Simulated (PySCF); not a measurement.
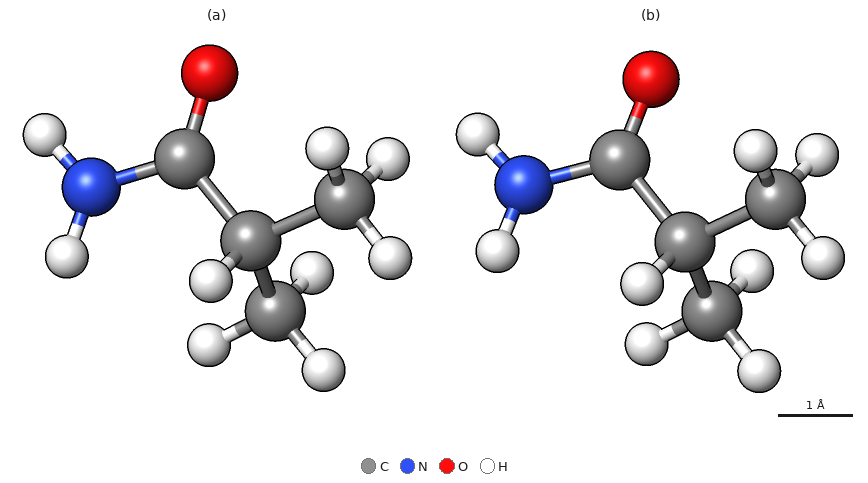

The structure of C4H9NO before (left) and after (right) a relaxation, at one scale.

The picture is a ball-and-stick view, seen at a tilt.

The start comes from MMFF94s.

The calculation used PySCF, PBE0-D3(BJ)/def2-SVP geometry optimisation, gas phase. 

### Summarise the run.

After 6 geometry steps the energy has fallen by 2.88 kJ/mol. Largest force component: 0.72 eV/Å at the start, 0.016 eV/Å at the end. An H atom moves most after the best rigid fit: 0.27 Å. Largest moves by element: H 0.27 Å, O 0.26 Å, N 0.10 Å, C 0.06 Å. Among the contacts that change: C–O 1.225 → 1.214 Å, C–H 1.097 → 1.105 Å, C–C 1.526 → 1.520 Å. The run took about 40 core-seconds on a shared host.
